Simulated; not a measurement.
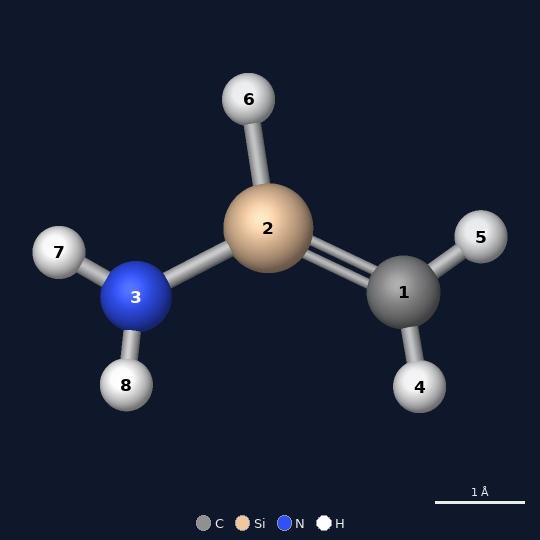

The atoms are numbered. The geometry was computed by an optimisation with PBE0-D4/def2-TZVP. No frequency run is at hand to confirm it as a minimum.

Describe the coordination of atom 2.

Answer. Si2 has 3 neighbours (C1 at 1.69, N3 at 1.69, H6 at 1.48 Å); the arrangement is trigonal planar.

What is the geometry at N3?

Answer. N3 has 3 neighbours (Si2 at 1.69, H7 at 1.00, H8 at 1.01 Å); the arrangement is trigonal planar.

How are the neighbours of atom 1 arranged?

Answer. C1 has 3 neighbours (Si2 at 1.69, H4 at 1.08, H5 at 1.08 Å); the arrangement is trigonal planar.

Timing: the PBE0-D4/def2-TZVP relaxation behind this (8 atoms in its input) took 35 s of wall time on 2 threads of Intel Xeon at 2.5 GHz. The host was shared with other jobs. The program was a development build.
